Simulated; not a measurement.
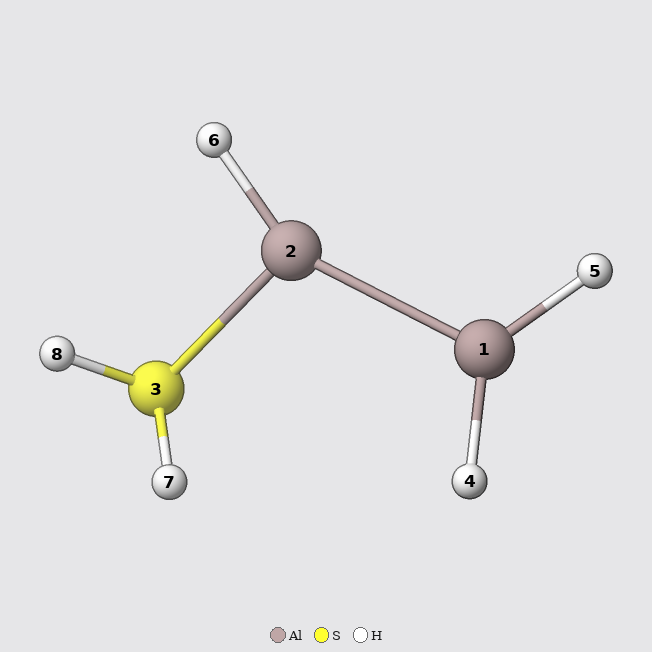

The atoms are numbered. State: charge +1, singlet. The geometry was computed by an optimisation with PBE0-D4/def2-TZVP. No frequency run is at hand to confirm it as a minimum.

Give the bond lengths.

```tsv
bond	length (Å)
Al1–Al2	2.636
Al1–H4	1.576
Al1–H5	1.570
Al2–S3	2.468
Al2–H6	1.576
S3–H7	1.348
S3–H8	1.348
```

Timing: the PBE0-D4/def2-TZVP relaxation behind this (8 atoms in its input) needed 37 s of wall time on 2 threads of AMD EPYC 9R45. The host was shared with other jobs. The program was a development build.
